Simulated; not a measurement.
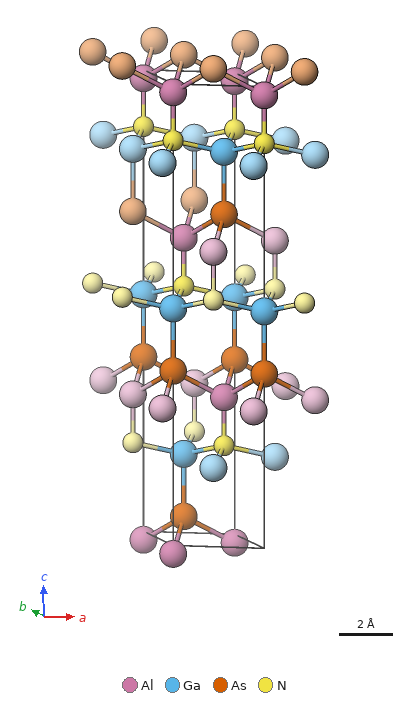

The input geometry (ball-and-stick view of the cell 3 times as large as that of the calculation, set on its symmetry axes, seen slightly off an axis; neighbours outside the cell are drawn fainter). An atom can appear more than once, as a periodic image.

**Geometry relaxation, with input and output: AlGaAsN (part 1 of 2)**

AlGaAsN (R3m, 4 atoms in the cell), computed with DFT PBEsol, scalar-relativistic, plane waves, PAW, no spin polarisation.

It belongs to a series of runs on one base structure; here: cell and atoms relaxed tightly for response.

Log
```
basis.fft_grid_basis auto: the FFT boxes are laid along the combinations [[1, -1, 0], [0, 1, 0], [0, -1, 1]] of the cell's own vectors, 3.566, 6.324 and 3.566 Å long. The dense box has 24×45×24 points. Along the cell's own vectors, as sized, it would have 45×45×45, 3.52 times as many. Of the 6 symmetry operations that the crystal satisfies within crystal.symmetry.tolerance (time reversal apart; of a slab, those that keep its plane) the dense box along the cell's own vectors carries 6, and the one as laid loses 4 of those. basis.fft_grid_basis: typed keeps the cell's own vectors: state it where this run's energies or levels are differenced outside the engine with another run's, or held beside a run that keeps those vectors. Those combinations have planes normal to reciprocal vector 3, as the cell's own vectors have. Each planar average written beside output.write_density, output.write_potential has a row for each plane of the box: 24. The volumetric files lie along those combinations, not along the cell's own vectors: a cube or XSF file states them, and fields.json those of NumPy files.
Engine: dft, x86_64-unknown-linux-gnu
Pseudopotentials: kind: paw
Pseudopotential: Al, paw, valence charge 3, recommended cutoff 420 eV (normal), Al.paw
Pseudopotential: Ga, paw, valence charge 13, recommended cutoff 420 eV (normal), Ga.paw
Pseudopotential: As, paw, valence charge 15, recommended cutoff 420 eV (normal), As.paw
Pseudopotential: N, paw, valence charge 5, recommended cutoff 420 eV (normal), N.paw
Functional definition: PBEsol
  exchange = pbesol_x
  correlation = pbesol_c
Crystal: 4 atoms, lattice volume = 65.850 Å³
Basis set: ecut = 420 eV, 1267 PW (Γ), FFT grids on a1−a2, a2, −a2+a3, exchange–correlation on 48×90×48 points (8 copies of the dense FFT grid, shifted against one another)
Bands: 22, of which v1, the nominal top of the filled ones, is band 18 counted from 1 (17 counted from 0)
Symmetry: 6 space group operations
Space group: R3m (ITA 160), of the structure as read, at distance tolerance 4.0e-5 Å
k-points: 189 of 1728 (time reversal used)
Non-local potential: Al, projectors of the file, l = 0: 2, l = 1: 2, l = 2: 1
Non-local potential: Ga, projectors of the file, l = 0: 2, l = 1: 2, l = 2: 3, l = 3: 1
Non-local potential: As, projectors of the file, l = 0: 2, l = 1: 2, l = 2: 3, l = 3: 1
Non-local potential: N, projectors of the file, l = 0: 2, l = 1: 2, l = 2: 1
PAW form: soft (Blöchl's): semilocal exchange-correlation on the pseudo side does not see the compensation charge
PAW frozen core: Al, regenerated for the run's functional, and the local potential with it (the file was generated under x = pbe(κ = 0.804, μ = 0.2195149727645171), c = pbe(β = 0.06672455060314922))
PAW frozen core: Ga, regenerated for the run's functional, and the local potential with it (the file was generated under x = pbe(κ = 0.804, μ = 0.2195149727645171), c = pbe(β = 0.06672455060314922))
PAW frozen core: As, regenerated for the run's functional, and the local potential with it (the file was generated under x = pbe(κ = 0.804, μ = 0.2195149727645171), c = pbe(β = 0.06672455060314922))
PAW frozen core: N, regenerated for the run's functional, and the local potential with it (the file was generated under x = pbe(κ = 0.804, μ = 0.2195149727645171), c = pbe(β = 0.06672455060314922))
PAW one-centre angular grid: Al, 110 points (default); XC on 64 Gauss nodes
PAW one-centre angular grid: Ga, 590 points (default); XC on 64 Gauss nodes
PAW one-centre angular grid: As, 590 points (default); XC on 64 Gauss nodes
PAW one-centre angular grid: N, 110 points (default); XC on 64 Gauss nodes
Initial density: superposition of atomic densities (neutral atoms: chi_scale 0, normalization atom), corrected by the library's trained network
Initial wavefunctions: pseudopotential atomic-orbital guess
Functional: x = pbesol(κ = 0.804, μ = 0.12345679012345678), c = pbesol(β = 0.046)
SCF iter   1: F=—  HF=-9460.262034 eV  |F-HF|=—  |Δ(HF+E_count)|=         —  Δρ=9.85e-3  dr2=7.93e-2  ethr=1.77e-3  ⟨swp⟩=5.2  Hψ=19889  notcnv=0
preconditioner: auto → Kerker (q_TF=auto, 2.467 Å⁻¹)  [metal: Δε(μ)=0.022 eV  Ē_g=13.175 eV  σ=0.150 eV  W_gap=0.04  n_scr=16 (ndim 8)  ℏωp=23.3 eV  f_vac=0.004  D(μ)=0.54/eV (n_scr^D=2)]
SCF iter   2: F=—  HF=-9460.245102 eV  |F-HF|=—  |Δ(HF+E_count)|=   1.69e-2  Δρ=2.04e-3  dr2=2.02e-3  ethr=2.20e-4  ⟨swp⟩=2.0  Hψ=6220  notcnv=0
SCF iter   3: F=—  HF=-9460.244916 eV  |F-HF|=—  |Δ(HF+E_count)|=   1.85e-4  Δρ=1.18e-3  dr2=8.79e-4  ethr=5.60e-6  ⟨swp⟩=1.1  Hψ=4171  notcnv=0
SCF iter   4: F=—  HF=-9460.244816 eV  |F-HF|=—  |Δ(HF+E_count)|=   1.01e-4  Δρ=2.46e-4  dr2=6.33e-5  ethr=2.44e-6  ⟨swp⟩=2.1  Hψ=7239  notcnv=0
SCF iter   5: F=—  HF=-9460.244827 eV  |F-HF|=—  |Δ(HF+E_count)|=   1.11e-5  Δρ=1.52e-4  dr2=1.56e-5  ethr=1.76e-7  ⟨swp⟩=2.0  Hψ=7551  notcnv=0
SCF iter   6: F=—  HF=-9460.244832 eV  |F-HF|=—  |Δ(HF+E_count)|=   5.16e-6  Δρ=4.43e-5  dr2=1.28e-6  ethr=4.34e-8  ⟨swp⟩=2.0  Hψ=6593  notcnv=0
SCF iter   7: F=—  HF=-9460.244831 eV  |F-HF|=—  |Δ(HF+E_count)|=   6.62e-7  Δρ=1.93e-5  dr2=1.93e-7  ethr=3.56e-9  ⟨swp⟩=2.0  Hψ=7427  notcnv=0
SCF iter   8: F=-9460.244831 eV  HF=-9460.244831 eV  |F-HF|=4.78e-9  |Δ(HF+E_count)|=   1.20e-7  Δρ=5.29e-6  dr2=2.69e-8  ethr=2.78e-10  ⟨swp⟩=8.0  Hψ=28415  notcnv=0
SCF 1 converged in 8 iterations: F = -9460.244831 eV  dr2 = 2.69e-8
  greatest PAW one-centre occupation: 0.999 electrons in one spin orbital (limit 2), on the As atom at site 2 (counted from 0), in its partial waves of l = 2
relax step   1: F+E_penalty+E_count = -9460.24483149 eV  Δ(F+E_penalty+E_count) = +0.000e0 eV  max|allowed force component| = 4.997e-2 eV/Å  Δτ_max = 0.0000 Å  P = +0.055 GPa  Ω = 65.850 Å³  (8 SCF iters, dr2 threshold 1.00e-7 eV, accepted)
Crystal: 4 atoms, lattice volume = 65.862 Å³
Initial density: handed on by an earlier stage of this run
Initial wavefunctions: those handed on with the density
iter 1 solved again at ethr=1.10e-7 eV; its pass at ethr=3.10e-3 eV (dr2=3.95e-5 eV) is discarded
SCF iter   1: F=—  HF=-9460.244932 eV  |F-HF|=—  |Δ(HF+E_count)|=         —  Δρ=2.83e-4  dr2=4.07e-5  ethr=1.10e-7  ⟨swp⟩=2.6  Hψ=19783  notcnv=0
preconditioner: auto → Kerker (q_TF=auto, 2.467 Å⁻¹)  [metal: Δε(μ)=0.024 eV  Ē_g=13.206 eV  σ=0.150 eV  W_gap=0.04  n_scr=16 (ndim 8)  ℏωp=23.3 eV  f_vac=0.004  D(μ)=0.58/eV (n_scr^D=2)]
SCF iter   2: F=—  HF=-9460.244949 eV  |F-HF|=—  |Δ(HF+E_count)|=   1.64e-5  Δρ=1.29e-4  dr2=7.52e-6  ethr=1.10e-7  ⟨swp⟩=2.2  Hψ=5137  notcnv=0
SCF iter   3: F=—  HF=-9460.244947 eV  |F-HF|=—  |Δ(HF+E_count)|=   1.44e-6  Δρ=4.17e-5  dr2=1.35e-6  ethr=2.09e-8  ⟨swp⟩=2.8  Hψ=7051  notcnv=0
SCF iter   4: F=-9460.244947 eV  HF=-9460.244947 eV  |F-HF|=1.95e-8  |Δ(HF+E_count)|=   1.41e-7  Δρ=1.24e-5  dr2=8.66e-8  ethr=4.33e-10  ⟨swp⟩=6.0  Hψ=27777  notcnv=0
SCF 2 converged in 4 iterations: F = -9460.244947 eV  dr2 = 8.66e-8
relax step   2: F+E_penalty+E_count = -9460.24494706 eV  Δ(F+E_penalty+E_count) = -1.156e-4 eV  max|allowed force component| = 1.702e-2 eV/Å  Δτ_max = 0.0021 Å  P = +0.004 GPa  Ω = 65.862 Å³  energy of the carried Pulay correction = -1.296e-5 eV  (4 SCF iters, dr2 threshold 1.56e-7 eV, accepted)
Crystal: 4 atoms, lattice volume = 65.857 Å³
Basis set: ecut = 420 eV, 1269 PW (Γ), FFT grids on a1−a2, a2, −a2+a3, exchange–correlation on 48×90×48 points (8 copies of the dense FFT grid, shifted against one another)
iter 1 solved again at ethr=3.59e-8 eV; its pass at ethr=3.10e-3 eV (dr2=1.29e-5 eV) is discarded
SCF iter   1: F=—  HF=-9460.244951 eV  |F-HF|=—  |Δ(HF+E_count)|=         —  Δρ=1.34e-4  dr2=1.40e-5  ethr=3.59e-8  ⟨swp⟩=2.0  Hψ=21558  notcnv=0
preconditioner: auto → Kerker (q_TF=auto, 2.467 Å⁻¹)  [metal: Δε(μ)=0.022 eV  Ē_g=13.205 eV  σ=0.150 eV  W_gap=0.04  n_scr=16 (ndim 8)  ℏωp=23.3 eV  f_vac=0.004  D(μ)=0.58/eV (n_scr^D=2)]
SCF iter   2: F=—  HF=-9460.244971 eV  |F-HF|=—  |Δ(HF+E_count)|=   1.99e-5  Δρ=5.55e-5  dr2=2.43e-6  ethr=3.59e-8  ⟨swp⟩=2.0  Hψ=4896  notcnv=0
SCF iter   3: F=—  HF=-9460.244971 eV  |F-HF|=—  |Δ(HF+E_count)|=   4.21e-7  Δρ=2.74e-5  dr2=7.04e-7  ethr=6.75e-9  ⟨swp⟩=1.9  Hψ=5579  notcnv=0
SCF iter   4: F=—  HF=-9460.244971 eV  |F-HF|=—  |Δ(HF+E_count)|=   1.43e-7  Δρ=6.38e-6  dr2=4.24e-8  ethr=1.95e-9  ⟨swp⟩=2.1  Hψ=5762  notcnv=0
SCF iter   5: F=-9460.244971 eV  HF=-9460.244971 eV  |F-HF|=9.35e-9  |Δ(HF+E_count)|=   7.22e-9  Δρ=2.90e-6  dr2=1.06e-8  ethr=5.03e-11  ⟨swp⟩=7.1  Hψ=25552  notcnv=0
SCF 3 converged in 5 iterations: F = -9460.244971 eV  dr2 = 1.06e-8
relax step   3: F+E_penalty+E_count = -9460.24497058 eV  Δ(F+E_penalty+E_count) = -2.352e-5 eV  max|allowed force component| = 1.307e-3 eV/Å  Δτ_max = 0.0013 Å  P = -0.007 GPa  Ω = 65.857 Å³  energy of the carried Pulay correction = -8.304e-6 eV  (5 SCF iters, dr2 threshold 1.81e-8 eV, accepted)
Crystal: 4 atoms, lattice volume = 65.853 Å³
iter 1 solved again at ethr=6.84e-10 eV; its pass at ethr=3.10e-3 eV (dr2=2.46e-7 eV) is discarded
SCF iter   1: F=—  HF=-9460.244955 eV  |F-HF|=—  |Δ(HF+E_count)|=         —  Δρ=3.20e-5  dr2=3.08e-7  ethr=6.84e-10  ⟨swp⟩=2.0  Hψ=21557  notcnv=0
SCF iter   2: F=—  HF=-9460.244977 eV  |F-HF|=—  |Δ(HF+E_count)|=   2.20e-5  Δρ=1.69e-5  dr2=1.21e-7  ethr=6.84e-10  ⟨swp⟩=2.0  Hψ=6444  notcnv=0
SCF iter   3: F=—  HF=-9460.244977 eV  |F-HF|=—  |Δ(HF+E_count)|=   2.73e-8  Δρ=3.02e-6  dr2=1.17e-8  ethr=3.36e-10  ⟨swp⟩=2.7  Hψ=6872  notcnv=0
SCF iter   4: F=—  HF=-9460.244977 eV  |F-HF|=—  |Δ(HF+E_count)|=   2.46e-9  Δρ=1.64e-6  dr2=4.05e-9  ethr=3.24e-11  ⟨swp⟩=2.5  Hψ=7816  notcnv=0
SCF iter   5: F=-9460.244977 eV  HF=-9460.244977 eV  |F-HF|=4.77e-10  |Δ(HF+E_count)|=   1.20e-9  Δρ=6.77e-7  dr2=8.05e-10  ethr=5.65e-12  ⟨swp⟩=6.3  Hψ=21316  notcnv=0
SCF 4 converged in 5 iterations: F = -9460.244977 eV  dr2 = 8.05e-10
relax step   4: F+E_penalty+E_count = -9460.24497659 eV  Δ(F+E_penalty+E_count) = -6.010e-6 eV  max|allowed force component| = 7.747e-4 eV/Å  Δτ_max = 0.0002 Å  P = +0.000 GPa  Ω = 65.853 Å³  energy of the carried Pulay correction = -3.468e-6 eV  (5 SCF iters, dr2 threshold 2.03e-9 eV, accepted)
Initial wavefunctions: pseudopotential atomic-orbital guess (no wavefunctions were taken with the density)
iter 1 solved again at ethr=2.35e-8 eV; its pass at ethr=3.10e-3 eV (dr2=8.45e-6 eV) is discarded
SCF iter   1: F=—  HF=-9460.244968 eV  |F-HF|=—  |Δ(HF+E_count)|=         —  Δρ=2.47e-5  dr2=1.10e-8  ethr=2.35e-8  ⟨swp⟩=3.0  Hψ=29834  notcnv=0
preconditioner: auto → Kerker (q_TF=auto, 2.467 Å⁻¹)  [metal: Δε(μ)=0.022 eV  Ē_g=13.206 eV  σ=0.150 eV  W_gap=0.04  n_scr=16 (ndim 8)  ℏωp=23.3 eV  f_vac=0.004  D(μ)=0.58/eV (n_scr^D=2)]
SCF iter   2: F=—  HF=-9460.244991 eV  |F-HF|=—  |Δ(HF+E_count)|=   2.29e-5  Δρ=1.25e-5  dr2=2.91e-9  ethr=3.05e-11  ⟨swp⟩=2.9  Hψ=7629  notcnv=0
SCF iter   3: F=—  HF=-9460.244991 eV  |F-HF|=—  |Δ(HF+E_count)|=   4.00e-7  Δρ=2.38e-6  dr2=3.11e-10  ethr=8.07e-12  ⟨swp⟩=1.1  Hψ=4337  notcnv=0
SCF iter   4: F=—  HF=-9460.244991 eV  |F-HF|=—  |Δ(HF+E_count)|=   1.49e-8  Δρ=2.14e-7  dr2=7.16e-11  ethr=1.00e-12  ⟨swp⟩=3.0  Hψ=7560  notcnv=0
SCF iter   5: F=—  HF=-9460.244991 eV  |F-HF|=—  |Δ(HF+E_count)|=  3.64e-11  Δρ=1.76e-7  dr2=4.53e-11  ethr=1.00e-12  ⟨swp⟩=1.0  Hψ=4158  notcnv=0
SCF iter   6: F=—  HF=-9460.244991 eV  |F-HF|=—  |Δ(HF+E_count)|=  2.91e-11  Δρ=8.40e-8  dr2=1.11e-11  ethr=1.00e-12  ⟨swp⟩=1.0  Hψ=4158  notcnv=0
SCF iter   7: F=-9460.244991 eV  HF=-9460.244991 eV  |F-HF|=3.64e-12  |Δ(HF+E_count)|=  3.64e-12  Δρ=2.84e-8  dr2=8.23e-13  ethr=1.00e-12  ⟨swp⟩=4.0  Hψ=18465  notcnv=0
SCF 5 converged in 7 iterations: F = -9460.244991 eV  dr2 = 8.23e-13
relax step   5: F+E_penalty+E_count = -9460.24499107 eV  Δ(F+E_penalty+E_count) = -1.447e-5 eV  max|allowed force component| = 7.590e-4 eV/Å  Δτ_max = 0.0000 Å  P = +0.001 GPa  Ω = 65.853 Å³  stress off target by 1.33e-2 GPa  SCF on the basis re-selected at this cell (its energy is not comparable with the rows above)  (7 SCF iters)
basis re-selected at this cell: Δ(F+E_penalty+E_count) = -1.447e-5 eV, ΔP = +0.000 GPa vs the last step (what re-selecting the basis moved, of the pressure what is left beyond the Pulay correction that the steps carried, after the strain that the cell walked since its last selection, with what the two solves' SCF thresholds leave and, on support functions, any second-order correction that the steps lacked; it is no measure of the basis error at this ecutwfc). This SCF's stress stands 1.33e-2 GPa from its target on what of the cell is left free (relax.cell.stress_tol is 1.00e-2 GPa) and its largest allowed force component is 7.59e-4 eV/Å (relax.f_tol is 1.00e-3 eV/Å): not within both, so this SCF does not close the relaxation
Crystal: 4 atoms, lattice volume = 65.852 Å³
iter 1 solved again at ethr=2.06e-10 eV; its pass at ethr=3.10e-3 eV (dr2=7.43e-8 eV) is discarded
SCF iter   1: F=—  HF=-9460.244970 eV  |F-HF|=—  |Δ(HF+E_count)|=         —  Δρ=1.54e-5  dr2=9.51e-8  ethr=2.06e-10  ⟨swp⟩=2.3  Hψ=21627  notcnv=0
SCF iter   2: F=—  HF=-9460.244992 eV  |F-HF|=—  |Δ(HF+E_count)|=   2.20e-5  Δρ=7.88e-6  dr2=2.53e-8  ethr=2.06e-10  ⟨swp⟩=2.0  Hψ=6613  notcnv=0
SCF iter   3: F=—  HF=-9460.244992 eV  |F-HF|=—  |Δ(HF+E_count)|=   5.67e-9  Δρ=2.67e-6  dr2=5.72e-9  ethr=7.03e-11  ⟨swp⟩=2.0  Hψ=6376  notcnv=0
SCF iter   4: F=—  HF=-9460.244992 eV  |F-HF|=—  |Δ(HF+E_count)|=   1.46e-9  Δρ=8.65e-7  dr2=5.81e-10  ethr=1.59e-11  ⟨swp⟩=2.0  Hψ=5174  notcnv=0
SCF iter   5: F=-9460.244992 eV  HF=-9460.244992 eV  |F-HF|=3.27e-11  |Δ(HF+E_count)|=  7.64e-11  Δρ=2.40e-7  dr2=3.99e-11  ethr=1.24e-12  ⟨swp⟩=6.0  Hψ=20061  notcnv=0
SCF 6 converged in 5 iterations: F = -9460.244992 eV  dr2 = 3.99e-11
relax step   6: F+E_penalty+E_count = -9460.24499199 eV  Δ(F+E_penalty+E_count) = -9.242e-7 eV  max|allowed force component| = 5.475e-5 eV/Å  Δτ_max = 0.0001 Å  P = +0.001 GPa  Ω = 65.852 Å³  energy of the carried Pulay correction = +5.061e-7 eV  (5 SCF iters, dr2 threshold 4.45e-10 eV, accepted)
iter 1 solved again at ethr=2.38e-8 eV; its pass at ethr=3.10e-3 eV (dr2=8.58e-6 eV) is discarded
SCF iter   1: F=—  HF=-9460.244962 eV  |F-HF|=—  |Δ(HF+E_count)|=         —  Δρ=6.13e-5  dr2=5.28e-8  ethr=2.38e-8  ⟨swp⟩=3.0  Hψ=29834  notcnv=0
SCF iter   2: F=—  HF=-9460.244992 eV  |F-HF|=—  |Δ(HF+E_count)|=   3.00e-5  Δρ=3.11e-5  dr2=1.33e-8  ethr=1.47e-10  ⟨swp⟩=2.0  Hψ=6626  notcnv=0
SCF iter   3: F=—  HF=-9460.244995 eV  |F-HF|=—  |Δ(HF+E_count)|=   2.51e-6  Δρ=1.61e-6  dr2=9.68e-11  ethr=3.69e-11  ⟨swp⟩=1.9  Hψ=4369  notcnv=0
SCF iter   4: F=—  HF=-9460.244995 eV  |F-HF|=—  |Δ(HF+E_count)|=   6.04e-9  Δρ=2.67e-7  dr2=1.61e-11  ethr=1.00e-12  ⟨swp⟩=2.0  Hψ=6067  notcnv=0
SCF iter   5: F=—  HF=-9460.244995 eV  |F-HF|=—  |Δ(HF+E_count)|=  1.82e-12  Δρ=1.68e-7  dr2=7.31e-12  ethr=1.00e-12  ⟨swp⟩=1.0  Hψ=4158  notcnv=0
SCF iter   6: F=-9460.244995 eV  HF=-9460.244995 eV  |F-HF|=0.00e0  |Δ(HF+E_count)|=  1.82e-12  Δρ=2.09e-8  dr2=2.79e-13  ethr=1.00e-12  ⟨swp⟩=4.0  Hψ=16774  notcnv=0
SCF 7 converged in 6 iterations: F = -9460.244995 eV  dr2 = 2.79e-13
relax step   7: F+E_penalty+E_count = -9460.24499458 eV  Δ(F+E_penalty+E_count) = -2.593e-6 eV  max|allowed force component| = 5.580e-5 eV/Å  Δτ_max = 0.0000 Å  P = +0.001 GPa  Ω = 65.852 Å³  stress off target by 9.01e-4 GPa  SCF on the basis re-selected at this cell (its energy is not comparable with the rows above)  (6 SCF iters)
```

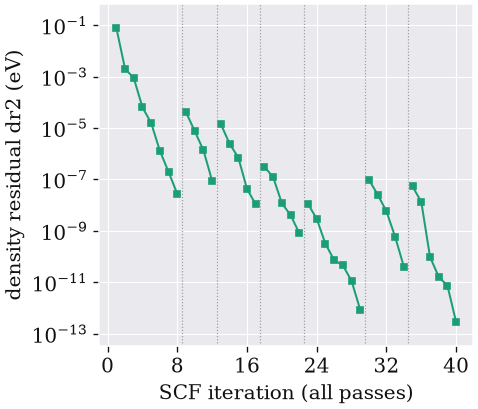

Convergence of the self-consistent field: density residual dr2 against the SCF iteration. The dotted lines part the SCF passes of the relaxation: geometry steps, rejected trials and re-solves on a re-selected basis. The 7 passes take 4 to 8 iterations each, 40 in all.

Timing: the PBEsol cell relaxation behind this (4 atoms in its input) took 67 s of wall time on 2 threads of Intel Xeon Platinum 8488C (Sapphire Rapids), with a peak memory of 0.64 GiB. Command: `dft run input.yaml --threads 2 --pin off --max-ram 6144MiB --backend cpu --events-out ev --progress --plain --runs-dir out`. The host was shared, and the program was a development build.
